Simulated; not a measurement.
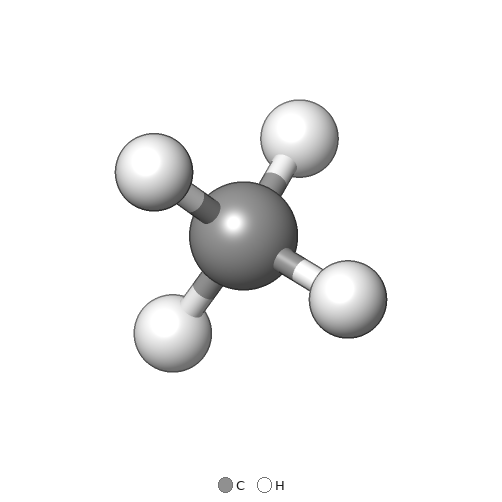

Every bond is drawn as one stick, whatever its order.

**What is the molecular formula?**

CH₄, 5 atoms: 1 carbon and 4 hydrogen.

**Count the bonded pairs by element.**

4 C–H. Sticks follow a distance rule.

**Give the symmetry (Schoenflies symbol).**

Td.

**How many atoms are distinct by symmetry?**

2: 1 C, 4 H.

The parts below concern this one geometry. Atoms keep their numbers from picture to picture. Computed geometry: PBE0-D4/def2-TZVP optimisation.

### Vibrations

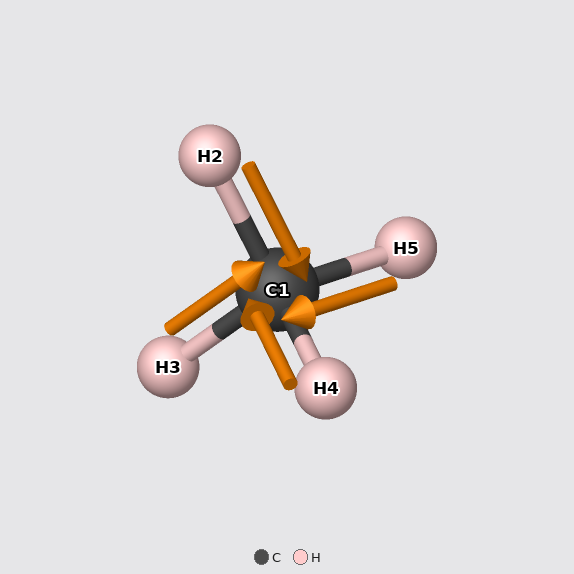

The arrows show one normal mode. Harmonic vibrations computed with RKS PBE0-D4/def2-TZVP at a stationary point of the same level.

**What kind of motion is it?**

Mostly in-phase stretching of 4 C–H bonds.

**At what wavenumber does it lie?**

3047 cm⁻¹; it is mode 6 of 9 counted from the lowest.

### Electronic properties

Properties computed with RHF-CCSD(T), frozen core/def2-QZVPP.

**What is the T1 diagnostic?**

0.008.

### Thermal motion

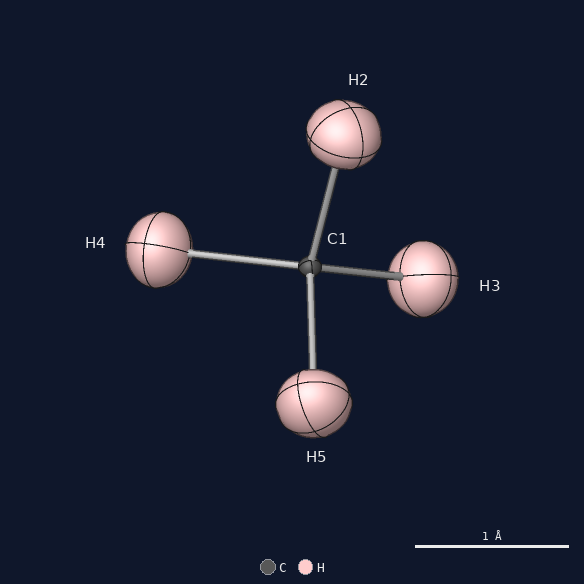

Displacement ellipsoids at the 50 % level, enlarged 2 times, from the internal vibrations of the free molecule (harmonic, no overall translation or rotation; no half-axis is drawn under 0.075 Å). Vibrations computed with RKS PBE0-D4/def2-TZVP. Temperature: 298 K.

**Which atom moves most?**

H2, H3, H4, H5, with U_eq = 0.0061 Å².

List U_eq and the three principal root-mean-square amplitudes for each kind of atom.

| atom | U_eq (Å²) | rms amplitudes (Å) |
| --- | --- | --- |
| C1 | 0.00021 | 0.014, 0.014, 0.014 |
| H2, H3, H4, H5 | 0.0061 | 0.071, 0.082, 0.082 |

Wall-clock times with 5 atoms in the input: PBE0-D4/def2-TZVP relaxation, 0.6 s; PBE0-D4/def2-TZVP vibrational analysis, 3.1 s; CCSD(T)/def2-QZVPP, 4.2 s. They ran on 4 threads of Arm Neoverse V2. Launch command: `dft run in.yaml --threads 4 --pin off --events-out ev --progress --plain --max-ram 9574MiB`. This isn't a like-for-like benchmark. The hosts were shared, so the times are rough. The program was a development build.
